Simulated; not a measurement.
# What LaH3 (model cell, started as ReO3 type) distorts into, part 2 of 3

Which phase does LaH3 (model cell, started as ReO3 type) fall into along its unstable mode, and how much energy does it gain?

DFT PBE, scalar-relativistic, plane waves, PAW.

So far, highest frequency on the path or at a solved wavevector (cm⁻¹): step 2 (the dispersion) 1534. Also lowest frequency on the path (cm⁻¹): step 2 -254.

The structure was built from a prototype and need not be the compound's stable phase.

### 5. Energy along the mode, all amplitudes (two of the runs are shown above)

An imaginary frequency means negative curvature, so the energy should fall and then rise again as anharmonic terms take over.

Numbers from this step:

```
depth at the lowest point sampled  : 0.907 meV/atom
largest atomic shift at that point : 0.22 Å
```

Energy from the parent against largest atomic shift:

```tsv
largest atomic shift (Å)	energy from the parent (meV/atom)
0.000	0
0.040	-0.06
0.080	-0.227
0.140	-0.587
0.220	-0.907
0.320	0.007
0.450	5.95
```

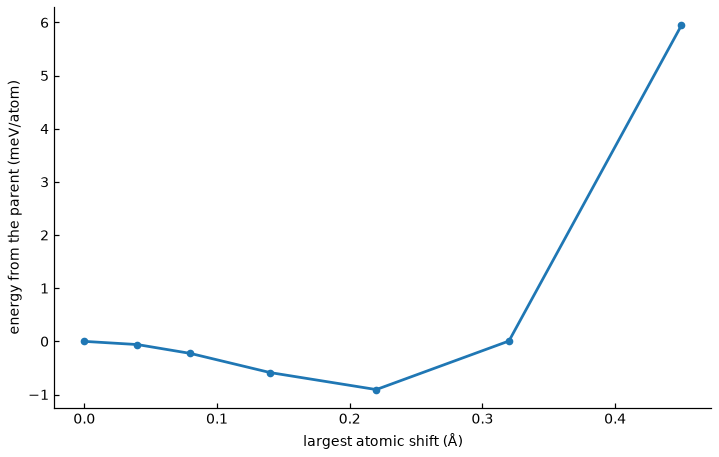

Energy from the parent against largest atomic shift.

Displacement at unit largest shift by atom:

```tsv
atom	x (Å)	y (Å)	z (Å)	size
La1	0.00	0.00	0.00	0.01
La2	0.00	0.00	0.00	0.01
H3	0.01	1.00	0.00	1.00
H4	-0.01	-1.00	0.00	1.00
H5	1.00	0.01	0.00	1.00
H6	-1.00	-0.01	0.00	1.00
H7	0.00	0.00	0.00	0.00
H8	0.00	0.00	0.00	0.00
```

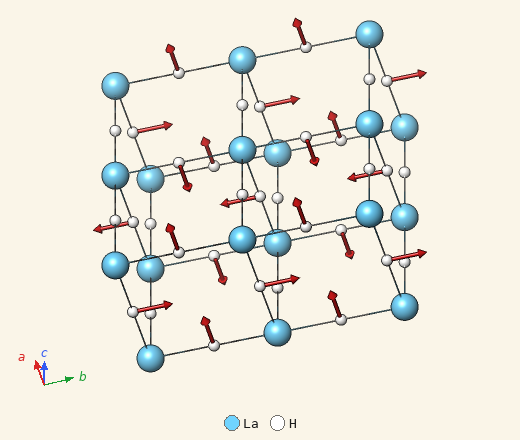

Displacement at unit largest shift as arrows, the longest 1.00 Å. 1×2×1 cells are drawn. Some periodic images of atoms are drawn too.

The lowest of the steps tried is at 0.22 Å, 0.907 meV/atom below the parent; the bottom of the well need not coincide with a step.

### 6. Relaxation from the frozen mode

Starting from the lowest point found, all atoms and the cell are let go, so that strain and other modes of the same symmetry can join in.

input.yaml

```yaml
crystal:
  lattice:
    - [4.6307254112, 0.0, 0.0]
    - [0.0, 4.6307254112, 0.0]
    - [0.0, 0.0, 9.2614508224]
  atoms:
    - { symbol: La, position: [-0.0001839342, -0.0001839342, 0.0] }
    - { symbol: La, position: [0.0001839342, 0.0001839342, 0.5] }
    - { symbol: H, position: [0.5003266254, 0.0475076324, 0.0] }
    - { symbol: H, position: [0.4996733746, -0.0475076324, 0.5] }
    - { symbol: H, position: [0.0475076324, 0.5003266254, 0.0] }
    - { symbol: H, position: [-0.0475076324, 0.4996733746, 0.5] }
    - { symbol: H, position: [0.0, 0.0, 0.25] }
    - { symbol: H, position: [0.0, 0.0, 0.75] }
kpoints:
  mp_grid: { grid: [6, 6, 4] }
hamiltonian:
  xc: pbe
scf:
  occupations: { method: fixed }
output:
  forces: true
  stress: true
  eigenvalues: true
relax:
  adjacent_minimum: "off"
  f_tol: 0.002
  max_steps: 120
  cell: { stress_tol: 0.03 }
```

On the command line:

```
dft run input.yaml --threads 4 --pin off --max-ram 7168MiB --backend cpu --events-out ev --progress --plain --runs-dir out
```

Numbers of over 12 decimals in the logs are rounded to 6 here.

What it wrote:

```text
[...]
Crystal: 8 atoms, lattice volume = 198.599 Å³
Basis set: ecut = 420 eV, 3871 PW (Γ), exchange–correlation on 64×64×128 points (8 copies of the dense FFT grid, shifted against one another)
Bands: 22, of which v1, the nominal top of the filled ones, is band 14 counted from 1 (13 counted from 0)
Symmetry: 8 space group operations
[...]
k-points: 39 of 144
[...]
SCF iter   1: F=—  HF=-12596.484522 eV  |F-HF|=—  |Δ(HF+E_count)|=         —  Δρ=7.25e-3  dr2=1.20e-1  ethr=1.77e-3  ⟨swp⟩=4.6  Hψ=3314  notcnv=0  defer=170
[...]
SCF iter   7: F=-12596.452430 eV  HF=-12596.452429 eV  |F-HF|=1.50e-7  |Δ(HF+E_count)|=   4.94e-6  Δρ=3.76e-6  dr2=3.00e-8  ethr=3.57e-10  ⟨swp⟩=12.9  Hψ=6165  notcnv=0
SCF 1 converged in 7 iterations: F = -12596.452430 eV  dr2 = 3.00e-8
[...]
relax step   1: F+E_penalty+E_count = -12596.45242962 eV  Δ(F+E_penalty+E_count) = +0.000e0 eV  max|allowed force component| = 1.098e-2 eV/Å  Δτ_max = 0.0000 Å  P = -0.340 GPa  Ω = 198.599 Å³  (7 SCF iters, dr2 threshold 1.00e-7 eV, accepted)
Crystal: 8 atoms, lattice volume = 194.439 Å³
Basis set: ecut = 420 eV, 3803 PW (Γ), exchange–correlation on 64×64×128 points (8 copies of the dense FFT grid, shifted against one another)
[...]
iter 1 solved again at ethr=7.38e-5 eV; its pass at ethr=3.10e-3 eV (dr2=2.07e-2 eV) is discarded
[...]
SCF iter   6: F=-12596.460990 eV  HF=-12596.460990 eV  |F-HF|=9.17e-7  |Δ(HF+E_count)|=   6.92e-6  Δρ=6.79e-6  dr2=1.69e-7  ethr=2.86e-9  ⟨swp⟩=19.7  Hψ=9982  notcnv=0
SCF 2 converged in 6 iterations: F = -12596.460990 eV  dr2 = 1.69e-7
relax step   2: F+E_penalty+E_count = -12596.46099042 eV  Δ(F+E_penalty+E_count) = -8.561e-3 eV  max|allowed force component| = 3.231e-2 eV/Å  Δτ_max = 0.0417 Å  P = +0.222 GPa  Ω = 194.439 Å³  energy of the carried Pulay correction = +1.485e-3 eV  (6 SCF iters, dr2 threshold 8.00e-7 eV, accepted)
Crystal: 8 atoms, lattice volume = 192.429 Å³
Basis set: ecut = 420 eV, 3783 PW (Γ), exchange–correlation on 64×64×128 points (8 copies of the dense FFT grid, shifted against one another)
[...]
SCF iter   6: F=-12596.476979 eV  HF=-12596.476979 eV  |F-HF|=4.06e-7  |Δ(HF+E_count)|=   4.51e-6  Δρ=6.55e-6  dr2=1.04e-7  ethr=1.62e-9  ⟨swp⟩=21.9  Hψ=10568  notcnv=0
SCF 3 converged in 6 iterations: F = -12596.476979 eV  dr2 = 1.04e-7
relax step   3: F+E_penalty+E_count = -12596.47697899 eV  Δ(F+E_penalty+E_count) = -1.599e-2 eV  max|allowed force component| = 3.576e-2 eV/Å  Δτ_max = 0.1197 Å  P = +0.217 GPa  Ω = 192.429 Å³  energy of the carried Pulay correction = +2.213e-3 eV  (6 SCF iters, dr2 threshold 4.53e-7 eV, accepted)
[... from here on, the SCF cycles and remarks between the steps are left out ...]
relax step   4: F+E_penalty+E_count = -12596.51298151 eV  Δ(F+E_penalty+E_count) = -3.600e-2 eV  max|allowed force component| = 4.664e-2 eV/Å  Δτ_max = 0.1954 Å  P = -0.169 GPa  Ω = 190.161 Å³  energy of the carried Pulay correction = +3.044e-3 eV  (6 SCF iters, dr2 threshold 7.42e-7 eV, accepted)
relax step   5: F+E_penalty+E_count = -12596.58462630 eV  Δ(F+E_penalty+E_count) = -7.164e-2 eV  max|allowed force component| = 1.049e-1 eV/Å  Δτ_max = 0.1970 Å  P = -0.182 GPa  Ω = 185.902 Å³  energy of the carried Pulay correction = +4.632e-3 eV  (7 SCF iters, dr2 threshold 8.00e-7 eV, accepted)
relax step   6: F+E_penalty+E_count = -12596.67666195 eV  Δ(F+E_penalty+E_count) = -9.204e-2 eV  max|allowed force component| = 1.266e-1 eV/Å  Δτ_max = 0.1951 Å  P = -0.385 GPa  Ω = 181.011 Å³  energy of the carried Pulay correction = +6.499e-3 eV  (7 SCF iters, dr2 threshold 7.05e-7 eV, accepted)
relax step   7: F+E_penalty+E_count = -12596.79957675 eV  Δ(F+E_penalty+E_count) = -1.229e-1 eV  max|allowed force component| = 1.560e-1 eV/Å  Δτ_max = 0.1980 Å  P = -0.598 GPa  Ω = 174.438 Å³  energy of the carried Pulay correction = +9.086e-3 eV  (7 SCF iters, dr2 threshold 8.00e-7 eV, accepted)
relax step   8: F+E_penalty+E_count = -12596.98690419 eV  Δ(F+E_penalty+E_count) = -1.873e-1 eV  max|allowed force component| = 1.793e-1 eV/Å  Δτ_max = 0.1950 Å  P = -0.833 GPa  Ω = 166.254 Å³  energy of the carried Pulay correction = +1.244e-2 eV  (7 SCF iters, dr2 threshold 8.00e-7 eV, accepted)
relax step   9: F+E_penalty+E_count = -12597.25147370 eV  Δ(F+E_penalty+E_count) = -2.646e-1 eV  max|allowed force component| = 2.087e-1 eV/Å  Δτ_max = 0.1472 Å  P = -0.904 GPa  Ω = 157.678 Å³  energy of the carried Pulay correction = +1.612e-2 eV  (7 SCF iters, dr2 threshold 8.00e-7 eV, accepted)
relax step  10: F+E_penalty+E_count = -12597.44595330 eV  Δ(F+E_penalty+E_count) = -1.945e-1 eV  max|allowed force component| = 6.026e-1 eV/Å  Δτ_max = 0.1953 Å  P = -0.486 GPa  Ω = 150.005 Å³  energy of the carried Pulay correction = +1.956e-2 eV  (6 SCF iters, dr2 threshold 8.00e-7 eV, accepted)
relax step  11: F+E_penalty+E_count = -12597.52670283 eV  Δ(F+E_penalty+E_count) = -8.075e-2 eV  max|allowed force component| = 1.080e0 eV/Å  Δτ_max = 0.1942 Å  P = +0.837 GPa  Ω = 141.629 Å³  energy of the carried Pulay correction = +2.350e-2 eV  (6 SCF iters, dr2 threshold 8.00e-7 eV, accepted)
relax step  12: F+E_penalty+E_count = -12597.81069412 eV  Δ(F+E_penalty+E_count) = -2.840e-1 eV  max|allowed force component| = 8.336e-1 eV/Å  Δτ_max = 0.1923 Å  P = +0.335 GPa  Ω = 138.993 Å³  energy of the carried Pulay correction = +2.478e-2 eV  (7 SCF iters, dr2 threshold 8.00e-7 eV, accepted)
relax step  13: F+E_penalty+E_count = -12598.11544758 eV  Δ(F+E_penalty+E_count) = -3.048e-1 eV  max|allowed force component| = 2.732e-1 eV/Å  Δτ_max = 0.1925 Å  P = +1.179 GPa  Ω = 134.437 Å³  energy of the carried Pulay correction = +2.704e-2 eV  (6 SCF iters, dr2 threshold 8.00e-7 eV, accepted)
relax step  14: F+E_penalty+E_count = -12598.10841869 eV  Δ(F+E_penalty+E_count) = +7.029e-3 eV  max|allowed force component| = 1.329e-1 eV/Å  Δτ_max = 0.1950 Å  P = -2.247 GPa  Ω = 143.923 Å³  energy of the carried Pulay correction = +2.240e-2 eV  (7 SCF iters, dr2 threshold 8.00e-7 eV, rejected (line search))
relax step  15: F+E_penalty+E_count = -12598.16835601 eV  Δ(F+E_penalty+E_count) = -5.291e-2 eV  max|allowed force component| = 6.804e-2 eV/Å  Δτ_max = 0.0946 Å  P = -0.082 GPa  Ω = 137.282 Å³  energy of the carried Pulay correction = +2.562e-2 eV  (9 SCF iters, accepted)
relax step  16: F+E_penalty+E_count = -12598.19693382 eV  Δ(F+E_penalty+E_count) = -2.858e-2 eV  max|allowed force component| = 6.650e-2 eV/Å  Δτ_max = 0.1000 Å  P = -0.215 GPa  Ω = 136.574 Å³  energy of the carried Pulay correction = +2.597e-2 eV  (6 SCF iters, dr2 threshold 3.73e-7 eV, accepted)
relax step  17: F+E_penalty+E_count = -12598.22881631 eV  Δ(F+E_penalty+E_count) = -3.188e-2 eV  max|allowed force component| = 1.330e-1 eV/Å  Δτ_max = 0.1494 Å  P = -0.226 GPa  Ω = 135.473 Å³  energy of the carried Pulay correction = +2.652e-2 eV  (6 SCF iters, dr2 threshold 5.72e-7 eV, accepted)
relax step  18: F+E_penalty+E_count = -12598.28401861 eV  Δ(F+E_penalty+E_count) = -5.520e-2 eV  max|allowed force component| = 5.203e-2 eV/Å  Δτ_max = 0.2000 Å  P = -0.215 GPa  Ω = 132.587 Å³  energy of the carried Pulay correction = +2.797e-2 eV  (7 SCF iters, dr2 threshold 8.00e-7 eV, accepted)
relax step  19: F+E_penalty+E_count = -12598.32397924 eV  Δ(F+E_penalty+E_count) = -3.996e-2 eV  max|allowed force component| = 3.652e-2 eV/Å  Δτ_max = 0.2000 Å  P = -0.122 GPa  Ω = 128.950 Å³  energy of the carried Pulay correction = +2.984e-2 eV  (7 SCF iters, dr2 threshold 6.53e-7 eV, accepted)
relax step  20: F+E_penalty+E_count = -12598.33497346 eV  Δ(F+E_penalty+E_count) = -1.099e-2 eV  max|allowed force component| = 1.098e-2 eV/Å  Δτ_max = 0.1289 Å  P = +0.014 GPa  Ω = 126.671 Å³  energy of the carried Pulay correction = +3.104e-2 eV  (6 SCF iters, dr2 threshold 8.34e-8 eV, accepted)
relax step  21: F+E_penalty+E_count = -12598.33553296 eV  Δ(F+E_penalty+E_count) = -5.595e-4 eV  max|allowed force component| = 1.270e-2 eV/Å  Δτ_max = 0.0467 Å  P = -0.073 GPa  Ω = 126.249 Å³  energy of the carried Pulay correction = +3.126e-2 eV  (8 SCF iters, dr2 threshold 7.54e-9 eV, accepted)
relax step  22: F+E_penalty+E_count = -12598.33585670 eV  Δ(F+E_penalty+E_count) = -3.237e-4 eV  max|allowed force component| = 9.427e-3 eV/Å  Δτ_max = 0.0088 Å  P = +0.118 GPa  Ω = 125.915 Å³  energy of the carried Pulay correction = +3.143e-2 eV  (5 SCF iters, dr2 threshold 6.21e-8 eV, accepted)
relax step  23: F+E_penalty+E_count = -12598.33582331 eV  Δ(F+E_penalty+E_count) = +3.339e-5 eV  max|allowed force component| = 6.545e-4 eV/Å  Δτ_max = 0.0018 Å  P = -0.003 GPa  Ω = 126.206 Å³  energy of the carried Pulay correction = +3.128e-2 eV  (4 SCF iters, dr2 threshold 5.43e-8 eV, accepted)
relax step  24: F+E_penalty+E_count = -12598.33247843 eV  Δ(F+E_penalty+E_count) = +3.345e-3 eV  max|allowed force component| = 1.055e-3 eV/Å  Δτ_max = 0.0000 Å  P = -0.027 GPa  Ω = 126.206 Å³  stress off target by 8.33e-2 GPa  SCF on the basis re-selected at this cell (its energy is not comparable with the rows above)  (6 SCF iters)
relax step  25: F+E_penalty+E_count = -12598.33262440 eV  Δ(F+E_penalty+E_count) = -1.460e-4 eV  max|allowed force component| = 1.753e-3 eV/Å  Δτ_max = 0.0043 Å  P = -0.000 GPa  Ω = 126.065 Å³  energy of the carried Pulay correction = +8.001e-5 eV  (5 SCF iters, dr2 threshold 1.73e-8 eV, accepted)
relax step  26: F+E_penalty+E_count = -12598.33265314 eV  Δ(F+E_penalty+E_count) = -2.874e-5 eV  max|allowed force component| = 1.804e-4 eV/Å  Δτ_max = 0.0033 Å  P = -0.001 GPa  Ω = 126.024 Å³  energy of the carried Pulay correction = +1.036e-4 eV  (7 SCF iters, accepted)
[...]
SCF iter   3: F=-12598.332552 eV  HF=-12598.332552 eV  |F-HF|=1.53e-10  |Δ(HF+E_count)|=   1.03e-8  Δρ=3.15e-7  dr2=2.25e-11  ethr=1.00e-12  ⟨swp⟩=13.7  Hψ=6541  notcnv=0
SCF 27 converged in 3 iterations: F = -12598.332552 eV  dr2 = 2.25e-11
relax step  27: F+E_penalty+E_count = -12598.33255243 eV  Δ(F+E_penalty+E_count) = +1.007e-4 eV  max|allowed force component| = 1.816e-4 eV/Å  Δτ_max = 0.0000 Å  P = -0.002 GPa  Ω = 126.024 Å³  stress off target by 2.90e-3 GPa  SCF on the basis re-selected at this cell (its energy is not comparable with the rows above)  (3 SCF iters)
[...]
SCF converged after 3 iterations
Free energy (F): -12598.332552 eV
[...]
Internal energy: -12598.332552 eV  (E = F + TS)
E sigma→0 (E₀):  -12598.332552 eV
Fermi energy:    4.631414 eV
[...]
--- Forces (eV/Å), atoms counted from 1 ---
  atom   1  La     0.00000556     0.00000556     0.00000000
  atom   2  La    -0.00000556    -0.00000556    -0.00000000
  atom   3  H      0.00002771    -0.00018161    -0.00000000
  atom   4  H     -0.00002771     0.00018161     0.00000000
  atom   5  H     -0.00018161     0.00002771     0.00000000
  atom   6  H      0.00018161    -0.00002771    -0.00000000
  atom   7  H     -0.00000000     0.00000000     0.00000000
  atom   8  H      0.00000000     0.00000000     0.00000000
  max |Σ_I F_I| component: 1.08e-19 eV/Å
--- Stress (GPa, compression-positive) ---
       -0.001415      -0.000184       0.000000
       -0.000184      -0.001415       0.000000
        0.000000       0.000000      -0.002904
  P = ⅓ Tr σ = -0.0019 GPa (-0.019 kbar)
--- Band table (eV; the first three rows and the last of 39) ---
  k-point 0: bands = [... 10 lower, 2.2031, 3.2527, 4.6141, 4.6314, 7.2326, 7.2498, 7.2727, 7.3386, ... 4 higher]
  k-point 1: bands = [... 10 lower, 2.3080, 3.0393, 4.6160, 4.6283, 7.1884, 7.1967, 7.2973, 7.4208, ... 4 higher]
  k-point 2: bands = [... 10 lower, 2.6209, 2.6209, 4.6216, 4.6216, 7.1625, 7.1625, 7.3617, 7.3617, ... 4 higher]
  k-point 38: bands = [... 10 lower, 3.1450, 3.1450, 3.4627, 3.4627, 6.2710, 6.2710, 7.5656, 7.5656, ... 4 higher]
--- Relaxed structure (25 steps of the walk, 24 accepted, 2 SCFs on fresh bases) ---
  F+E_penalty+E_count = -12598.33255243 eV   max|allowed force component| = 1.816e-4 eV/Å   (the final SCF, on the basis selected at the relaxed cell)
  cell:  # Å, volume = 126.0238 Å³
    - [4.000627, -1.099690, 0.0]
    - [-1.099690, 4.000627, 0.0]
    - [0.0, 0.0, 8.517596]
  atoms:
    - { symbol: La, position: [0.208690, 0.208690, 0] }
    - { symbol: La, position: [-0.208690, -0.208690, 0.500000] }
    - { symbol: H, position: [0.877139, 0.542059, 0] }
    - { symbol: H, position: [0.122861, -0.542059, 0.500000] }
    - { symbol: H, position: [0.542059, 0.877139, 0] }
    - { symbol: H, position: [-0.542059, 0.122861, 0.500000] }
    - { symbol: H, position: [-3.7548960038056765e-18, -3.093472389729225e-18, 0.250000] }
    - { symbol: H, position: [-3.754896003805675e-18, -3.0934723897292252e-18, 0.750000] }
```

Wall time 69 s (4 threads of Arm Neoverse V2, shared host); peak memory 0.57 GiB.

The steps of the relaxation (22 of 27):

```tsv
step	energy less that of the first step (eV)	largest force component (eV/Å)	pressure (GPa)	volume (Å³)
1	0.0000	0.0110	-0.34	198.60
2	-0.0086	0.0323	0.22	194.44
3	-0.0245	0.0358	0.22	192.43
5	-0.1322	0.1049	-0.18	185.90
6	-0.2242	0.1266	-0.38	181.01
7	-0.3471	0.1560	-0.60	174.44
8	-0.5345	0.1793	-0.83	166.25
10	-0.9935	0.6026	-0.49	150.01
11	-1.0743	1.0796	0.84	141.63
12	-1.3583	0.8336	0.34	138.99
13	-1.6630	0.2732	1.18	134.44
15	-1.7159	0.0680	-0.08	137.28
16	-1.7445	0.0665	-0.22	136.57
17	-1.7764	0.1330	-0.23	135.47
18	-1.8316	0.0520	-0.21	132.59
20	-1.8825	0.0110	0.01	126.67
21	-1.8831	0.0127	-0.07	126.25
22	-1.8834	0.0094	0.12	125.91
23	-1.8834	0.0007	0.00	126.21
25	-1.8802	0.0018	0.00	126.07
26	-1.8802	0.0002	0.00	126.02
27*	-1.8801	0.0002	0.00	126.02
```

Relaxation steps marked * repeat the geometry before them on a plane-wave basis chosen anew for their cell, so energy and pressure can jump there. Other such steps can lie between the rows shown. Relaxation step 14 was tried and not accepted.

The run keeps the 8 symmetry operations that it works with, so distortions that break them were not tested.

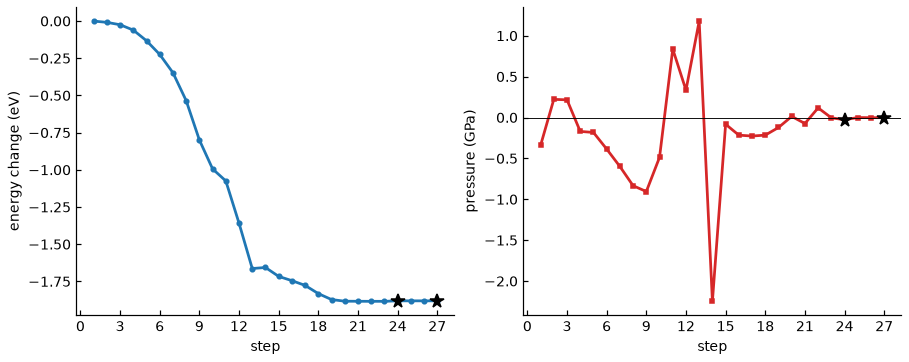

Energy and pressure along the relaxation. Stars mark steps on a basis chosen anew.

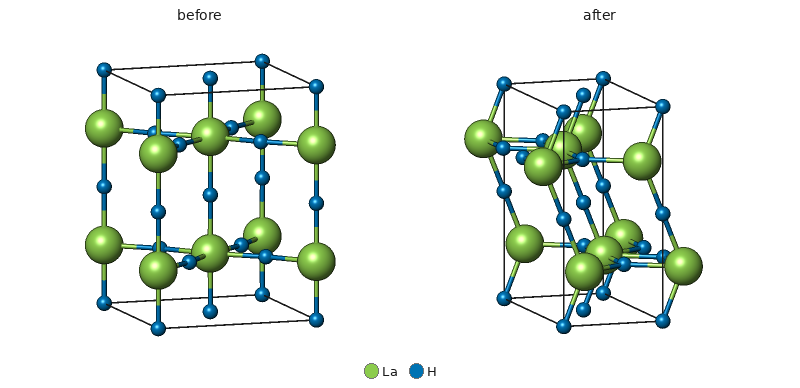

The structure before and after the relaxation, drawn at the same scale.

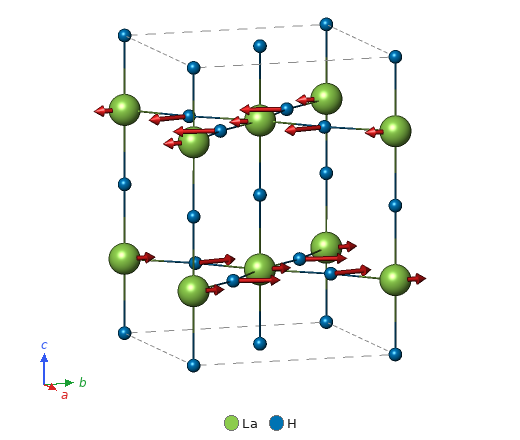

Displacements in the relaxation, scaled, measured against the changing cell; the longest in the cell stands for 1.84 Å. Some periodic images of atoms are drawn too.

```tsv
cell as run	before	after	change
a (Å)	4.631	4.149	-10.4 %
b (Å)	4.631	4.149	-10.4 %
c (Å)	9.261	8.518	-8.0 %
γ (°)	90.00	120.74	+34.2 %
volume (Å³/atom)	24.82	15.75	-36.5 %
```

The atoms that moved most (Å, as changes of fractional coordinates times the final cell):

```tsv
atom	dx	dy	dz	length
H3	0.964	1.564	0.000	1.837
H6	-1.564	-0.964	0.000	1.837
H4	-0.964	-1.564	0.000	1.837
H5	1.564	0.964	0.000	1.837
La2	-0.606	-0.606	0.000	0.857
La1	0.606	0.606	0.000	0.857
```

This step gave:

```
pressure          : -0.001911 GPa
gap on the k-mesh : 0.8646 eV
volume per atom   : 15.75 Å³
```

The distorted start has space group Cmcm; the relaxation ends in Cmcm.

### 7. The new phase in its own primitive cell

The relaxed structure is symmetrised, reduced to its primitive cell and relaxed tightly, as its phonons need.

input.yaml

```yaml
crystal:
  lattice:
    - [3.6064688535, -2.0512722528, 0.0]
    - [3.6064688535, 2.0512722528, 0.0]
    - [0.0, 0.0, 8.5175959802]
  atoms:
    - { symbol: La, position: [0.7913101714, 0.2086898286, 0.25] }
    - { symbol: La, position: [0.2086898286, 0.7913101714, 0.75] }
    - { symbol: H, position: [0.4579413921, 0.8771385115, 0.25] }
    - { symbol: H, position: [0.5420586079, 0.1228614885, 0.75] }
    - { symbol: H, position: [0.1228614885, 0.5420586079, 0.25] }
    - { symbol: H, position: [0.8771385115, 0.4579413921, 0.75] }
    - { symbol: H, position: [0.0, 0.0, 0.5] }
    - { symbol: H, position: [0.0, 0.0, 0.0] }
kpoints:
  mp_grid: { grid: [8, 8, 4] }
hamiltonian:
  xc: pbe
scf:
  occupations: { method: fixed }
output:
  forces: true
  stress: true
  eigenvalues: true
relax:
  adjacent_minimum: "off"
  f_tol: 0.001
  max_steps: 60
  cell: { stress_tol: 0.01 }
```

What it wrote:

```text
[...]
Crystal: 8 atoms, lattice volume = 126.024 Å³
Basis set: ecut = 420 eV, 2443 PW (Γ), exchange–correlation on 60×60×120 points (8 copies of the dense FFT grid, shifted against one another)
Bands: 22, of which v1, the nominal top of the filled ones, is band 14 counted from 1 (13 counted from 0)
Symmetry: 8 space group operations
[...]
k-points: 63 of 256
[...]
- [0.0, 0.0, 8.5175959802]
  atoms:
    - { symbol: La, position: [0.791310, 0.208690, 0.25] }
    - { symbol: La, position: [0.208690, 0.791310, 0.75] }
    - { symbol: H, position: [0.4579413921, 0.877139, 0.25] }
    - { symbol: H, position: [0.5420586079, 0.1228614885, 0.75] }
    - { symbol: H, position: [0.1228614885, 0.5420586079, 0.25] }
    - { symbol: H, position: [0.877139, 0.4579413921, 0.75] }
    - { symbol: H, position: [0.0, 0.0, 0.5] }
    - { symbol: H, position: [0.0, 0.0, 0.0] }
[key lines of the parts left out:]
SCF converged after 5 iterations
Free energy (F): -12598.333573 eV
Fermi energy:    4.630855 eV
P = ⅓ Tr σ = -0.0054 GPa (-0.054 kbar)
```

It took 4.8 s on 4 threads; peak memory 0.52 GiB.

Little changed from the start: no atom moved by 0.005 Å and no cell edge by 0.1 %.

This step gave:

```yaml
pressure: -0.005390 GPa
gap_on_the_k_mesh: 0.8651 eV
direct_gap_on_mesh: 1.848 eV
```

The largest force component left is 0.24 meV/Å and the pressure is -0.005 GPa, within the tolerances set. The cell now holds 15.75 Å³/atom.

(Continued in part 3 of 3.)

[Logs are printed without paths, hosts, clocks, repeated set-up lines and the standing remarks that a program may print on its own settings, such as how far it seeks lower states.]

[Hosts, paths, dates, database ids (printed as entryN), source tags and the programs' standing remarks are cut or masked in the printed files.]
